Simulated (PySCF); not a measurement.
# NMR shielding calculation, with input and output: C3H10B (charge −1)

C3H10B, charge −1, computed with GIAO X3LYP/def2-SVP NMR shielding, non-relativistic, gas phase (PySCF 2.14.0).

Some settings of this run were made unusual or wrong on purpose. The geometry comes from this level: GFN2-xTB. Figures and captions count atoms from 1; the log counts them from 0 in places.

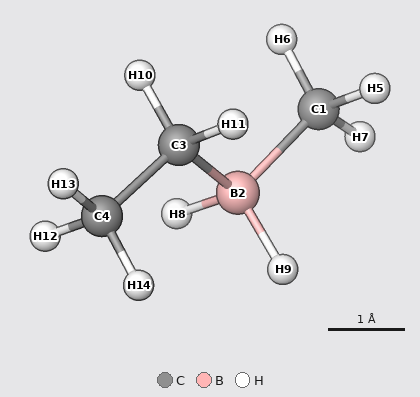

**Figure 1.** The structure (ball-and-stick view, seen at a tilt; atoms are numbered from 1 in the order of the input).

**Outcome**

| quantity | value |
| --- | --- |
| outcome | converged |
| total energy | −145.018463 hartree |
| HOMO | −1.42 eV |
| LUMO | 6.22 eV |
| isotropic shielding, C | 166.0 to 182.7 ppm |
| isotropic shielding, B | 133.5 ppm |
| isotropic shielding, H | 30.8 to 32.5 ppm |
| hardware | 1 CPU thread, shared host |
| wall time | 8.6 s |
| peak memory | 0.53 GiB |

**Diagnosis**

Some settings of this run were drawn to be unusual or wrong. It converged; results that depend on the unusual settings are not reference values.

**Input file**
```
{"job": {"kind": "nmr", "xc": "X3LYP", "basis": "def2-SVP", "pop": false, "scf": {"aux": "cc-pvdz-ri", "max_cycle": 97}}, "charge": -1, "multiplicity": 1}
C      2.051760    -0.052637     0.032180
B      0.519360    -0.648266     0.176823
C     -0.563352     0.560636    -0.157481
C     -2.021118     0.122694    -0.053490
H      2.238235     0.777882     0.720568
H      2.253884     0.325256    -0.975175
H      2.813877    -0.810724     0.241669
H      0.360341    -1.576452    -0.610886
H      0.341351    -1.059315     1.319840
H     -0.399995     0.955290    -1.169912
H     -0.415656     1.409538     0.524436
H     -2.216268    -0.695508    -0.747158
H     -2.731827     0.932021    -0.276238
H     -2.231268    -0.240888     0.952657
```

The first line tells a small driver script what to run in PySCF; the rest is the geometry in Å.

Command:
```bash
OMP_NUM_THREADS=1 python <driver script> task.json out
```

**What the program printed**
```
final grid: 98552 points
cycle   1  E = -144.8750583759  dE = -3.038e-02  |g| = 6.455e-01  |ddm| = 3.373e+00
cycle   2  E = -144.7982106574  dE =  7.685e-02  |g| = 8.455e-01  |ddm| = 2.798e+00
cycle   3  E = -145.0179242526  dE = -2.197e-01  |g| = 4.195e-02  |ddm| = 1.742e+00
cycle   4  E = -145.0182809696  dE = -3.567e-04  |g| = 2.568e-02  |ddm| = 7.799e-02
cycle   5  E = -145.0184604809  dE = -1.795e-04  |g| = 2.978e-03  |ddm| = 2.800e-02
cycle   6  E = -145.0184626160  dE = -2.135e-06  |g| = 1.139e-03  |ddm| = 4.501e-03
cycle   7  E = -145.0184629538  dE = -3.378e-07  |g| = 1.838e-04  |ddm| = 1.324e-03
cycle   8  E = -145.0184629629  dE = -9.161e-09  |g| = 5.000e-05  |ddm| = 3.060e-04
cycle   9  E = -145.0184629635  dE = -6.265e-10  |g| = 1.837e-05  |ddm| = 7.203e-05
converged SCF energy = -145.0184629635

GIAO shielding tensors (ppm)
atom      isotropic    diamagn.    paramagn.     s11        s22        s33       span
  0 C      182.662     236.236     -53.574    177.464    180.772    189.750     12.286
  1 B      133.469     188.610     -55.141    123.502    131.644    145.261     21.759
  2 C      166.045     236.284     -70.238    159.903    161.396    176.837     16.935
  3 C      170.857     242.403     -71.546    156.775    165.975    189.821     33.046
  4 H       32.474      30.534       1.941     29.538     30.592     37.294      7.757
  5 H       32.475      30.532       1.943     29.536     30.596     37.293      7.757
  6 H       32.115      29.915       2.200     28.679     29.530     38.136      9.457
  7 H       30.806      32.518      -1.712     28.446     31.403     32.570      4.125
  8 H       30.808      32.521      -1.713     28.448     31.405     32.571      4.123
  9 H       31.712      31.117       0.595     27.953     31.849     35.334      7.381
 10 H       31.712      31.119       0.593     27.951     31.853     35.333      7.382
 11 H       30.885      30.831       0.054     27.486     29.582     35.587      8.101
 12 H       30.864      29.140       1.724     26.392     28.807     37.392     11.001
 13 H       30.884      30.836       0.048     27.482     29.586     35.584      8.103
```

Hardware: one thread of Arm Neoverse N1. The machine was shared with other jobs.
